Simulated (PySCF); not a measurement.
**BSiH4O2F (SMILES O[SiH2]B(O)F) at 6 levels**

We compute a comparison of 6 runs (HF/STO-3G, HF/3-21G, B3LYP/6-31G*, M06-2X/6-31G*, PBE/6-311+G**) of BSiH4O2F. The job is set up through a Python script.

The calculation is run with PySCF 2.14.0.

**1. The structure to begin with**

The species is BSiH4O2F (9 atoms), meant as a singlet with charge 0. As SMILES, `O[SiH2]B(O)F`. Geometry: relaxed at PBE0-D4/def2-TZVP. This is one conformer, not always the lowest.

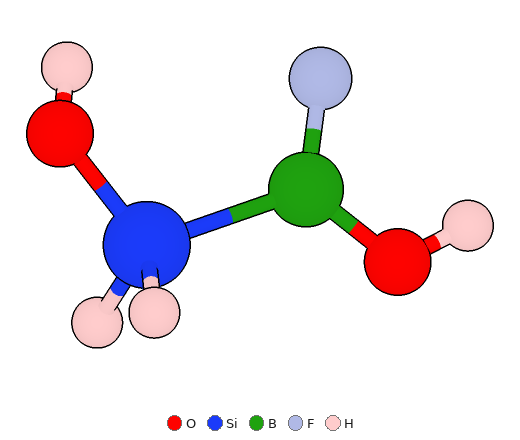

The structure, seen from a chosen angle (oxygen red, silicon blue, boron green, fluorine light blue, hydrogen pink).

**2. Energy and gradient at HF/STO-3G (run 1)**

input.py

```python
from pyscf import gto, scf

system = gto.Mole()
system.atom = '''
O      1.152500     0.650100     1.703000
Si     0.837600    -0.439800     0.500200
B     -0.701500     0.194000    -0.670900
O     -0.968000    -0.381600    -1.859000
F     -1.488500     1.196900    -0.250400
H      0.401000     1.098100     2.092900
H      2.093300    -0.579800    -0.278100
H      0.493300    -1.781600     1.056300
H     -1.731300    -0.002600    -2.311100
'''
system.basis = 'sto-3g'
system.max_memory = 1860
system.verbose = 4
system.spin = 0
system.charge = 0
system.build()

hf = scf.RHF(system)
hf.conv_tol = 1e-10
hf.kernel()
if not hf.converged:
    hf = hf.newton().run(hf.mo_coeff, hf.mo_occ)

e_final = hf.e_tot
print('E(%s) = %.9f' % ('HF', e_final))
grad = hf.nuc_grad_method().kernel()
dip = hf.dip_moment()
pop, q = hf.mulliken_pop()
```

Run with:

```sh
$ OMP_NUM_THREADS=1 python input.py
```

The log of the run:

```text
PySCF version 2.14.0

[... 63 lines left out ...]
converged SCF energy = -558.136220016929
[... 12 lines left out ...]
Dipole moment(X, Y, Z, Debye): -2.21016,  0.29514, -1.00959
[... 43 lines left out ...]
charge of    8H =      0.21279
```

It took 2.5 s on 1 thread of Intel Xeon at 2.70GHz, shared host; peak memory 0.12 GiB.

**3. Energy and gradient at HF/3-21G (run 2)**

input.py

```python
import pyscf.grad
from pyscf import gto, scf

molecule = gto.M(
    atom='''
O      2.177909     1.228511     3.218204
Si     1.582835    -0.831102     0.945241
B     -1.325643     0.366607    -1.267817
O     -1.829255    -0.721119    -3.513001
F     -2.812857     2.261813    -0.473187
H      0.757780     2.075108     3.955008
H      3.955764    -1.095663    -0.525533
H      0.932202    -3.366736     1.996118
H     -3.271683    -0.004913    -4.367346
''',
    unit='bohr',
    max_memory=1860,
    basis='3-21g',
    verbose=3,
    charge=0,
    spin=0,
)

mf = scf.RHF(molecule)
mf.conv_tol = 1e-10
mf.kernel()
if not mf.converged:
    mf = mf.newton().run(mf.mo_coeff, mf.mo_occ)

e_final = mf.e_tot
print('Final energy', e_final)
grad = mf.Gradients().kernel()
mf.analyze()
```

Run with:

```sh
$ OMP_NUM_THREADS=1 python input.py
```

The log of the run:

```text
converged SCF energy = -562.208558371082
[... 16 lines left out ...]
MO #7   energy= -4.21926836933063  occ= 2
[... 9 lines left out ...]
MO #17  energy= -0.674459669833678 occ= 2
[... 9 lines left out ...]
MO #27  energy= 0.233708188102518  occ= 0
[... 9 lines left out ...]
MO #37  energy= 0.643777478306262  occ= 0
[... 9 lines left out ...]
MO #47  energy= 1.88107407893643   occ= 0
[... 9 lines left out ...]
MO #57  energy= 4.03730872280488   occ= 0
[... 10 lines left out ...]
Dipole moment(X, Y, Z, Debye): -2.85463,  0.37373, -1.19995
```

Run time: 3.9 s. Hardware: 1 thread of Intel Xeon at 2.70GHz, shared host; peak memory 0.13 GiB.

Runs 3 to 5 aren't shown in full; the table further down has their settings and results.

**4. Energy and forces at PBE/6-311+G(d,p) (run 6)**

mol.xyz

```xyz
9
BFH4O2Si
O      1.152500     0.650100     1.703000
Si     0.837600    -0.439800     0.500200
B     -0.701500     0.194000    -0.670900
O     -0.968000    -0.381600    -1.859000
F     -1.488500     1.196900    -0.250400
H      0.401000     1.098100     2.092900
H      2.093300    -0.579800    -0.278100
H      0.493300    -1.781600     1.056300
H     -1.731300    -0.002600    -2.311100
```

input.py

```python
from pyscf import gto, dft

mol = gto.Mole()
mol.atom = 'mol.xyz'
mol.basis = '6-311+g**'
mol.charge = 0
mol.max_memory = 1860
mol.verbose = 4
mol.spin = 0
mol.build()

ks = dft.RKS(mol)
ks.xc = 'pbe'
ks.grids.level = 5
ks.conv_tol = 1e-10
ks.kernel()
if not ks.converged:
    ks = ks.newton().run(ks.mo_coeff, ks.mo_occ)

e_tot = ks.e_tot
print(f'total energy: {e_tot:.8f} hartree')
grad = ks.nuc_grad_method().kernel()
dip = ks.dip_moment()
pop, q = ks.mulliken_pop()
```

Run with:

```sh
$ OMP_NUM_THREADS=1 python input.py
```

The log of the run:

```text
PySCF version 2.14.0

[... 84 lines left out ...]
converged SCF energy = -566.828127046342
total energy: -566.82812705 hartree
[... 12 lines left out ...]
Dipole moment(X, Y, Z, Debye): -2.23173,  0.33205, -0.95936
[... 152 lines left out ...]
charge of    8H =      0.25686
```

It took 1.7 min on 1 thread of Intel Xeon at 2.70GHz, shared host; peak memory 1.6 GiB.

**5. Overview of the runs**

| run | level | integration grid | Cartesian functions | energy (Eh) | dipole moment (D) | HOMO energy (eV) | LUMO energy (eV) | wall time |
| --- | --- | --- | --- | --- | --- | --- | --- | --- |
| 1 | HF/STO-3G | – | no | -558.136220 | 2.45 | -8.26 | 8.50 | 2.5 s |
| 2 | HF/3-21G | – | no | -562.208558 | 3.12 | -11.33 | 3.55 | 3.9 s |
| 3 | B3LYP/6-31G* (spherical functions) | 5 | no | -567.162540 | 2.69 | -7.63 | -0.18 | 50 s |
| 4 | M06-2X/6-31G* (spherical functions) | 5 | no | -567.014557 | 2.67 | -9.22 | 0.98 | 74 s |
| 5 | B3LYP/6-31G* (Cartesian functions) | 5 | yes | -567.168549 | 2.68 | -7.64 | -0.19 | 48 s |
| 6 | PBE/6-311+G** | 5 | no | -566.828127 | 2.45 | -6.87 | -1.59 | 1.7 min |

**6. Outcome**

| quantity | value |
| --- | --- |
| run 6: total energy | -566.82813 Eh |
| run 6: dipole moment | 2.45 D |
| run 6: HOMO energy | -6.87 eV |
| run 6: LUMO energy | -1.59 eV |
| run 6: HOMO–LUMO gap | 5.28 eV |
| run 6: largest force on an atom | 0.858 eV/Å |

What this shows: The dipole moment (its size) runs from 2.45 D (HF/STO-3G) to 3.12 D (HF/3-21G). The HOMO–LUMO gap runs from 5.28 eV (PBE/6-311+G**) to 16.76 eV (HF/STO-3G). The two ends differ in method and basis. Totals of different functionals can't be ranked against each other. In run 1 the basis is minimal, so the values are rough. All runs together took 4.7 min, the longest 1.7 min.
